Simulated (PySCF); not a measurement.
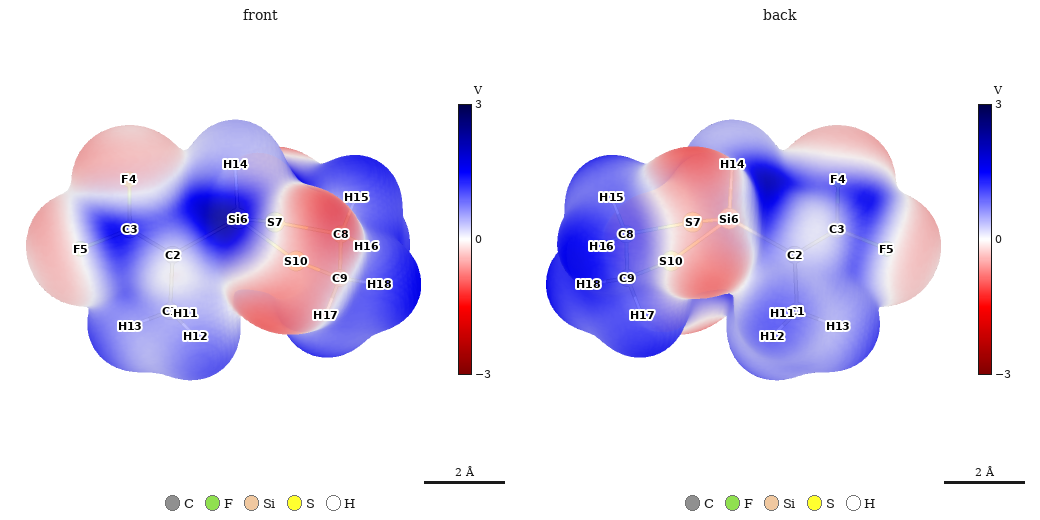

*C5H8F2S2Si (SMILES CC(=C(F)F)[SiH]1SCCS1). The electrostatic potential painted on the density surface at 0.004 e/bohr³, seen from the front and from behind; red is negative and blue positive.*

Geometry: GFN2-xTB.

All numbers below come from PySCF, PBE0/pcSseg-1, SCF density, gas phase, non-relativistic.

Input file:

```
{"job": {"kind": "nmr", "xc": "PBE0", "basis": "pcSseg-1"}, "charge": 0, "multiplicity": 1}
C     -1.916733    -1.054462     0.563633
C     -1.722464     0.308032    -0.028829
C     -2.740864     1.100826    -0.289606
F     -2.640923     2.322337    -0.813547
F     -4.026228     0.825820    -0.081475
Si     0.007089     0.936430    -0.404737
S      1.023927    -0.492006    -1.640717
C      2.603902    -0.324652    -0.744526
C      2.383822    -0.417272     0.745998
S      1.260139     0.898206     1.342388
H     -1.486878    -1.805259    -0.098198
H     -1.402387    -1.114240     1.522232
H     -2.970557    -1.273514     0.713340
H      0.058756     2.266229    -0.987725
H      3.052308     0.629200    -1.021442
H      3.241634    -1.137628    -1.090302
H      1.945543    -1.377572     1.016848
H      3.321156    -0.284159     1.285010
```

Launched as:

```sh
OMP_NUM_THREADS=1 python probes_run.py task.json out
```

### Where is the surface potential most negative and most positive?

The most negative region (about −0.9 V) lies over S7 and S10, the most positive (about +2.0 V) over Si6.

### What dipole moment does the calculation give?

Its dipole moment is 2.20 D.

The PBE0/pcSseg-1 NMR shielding run behind this (18 atoms in its input) took 1.9 min (wall time) on one thread of Arm Neoverse N1, with a peak memory of 1 GiB. The host was shared with other jobs, which can slow a run.
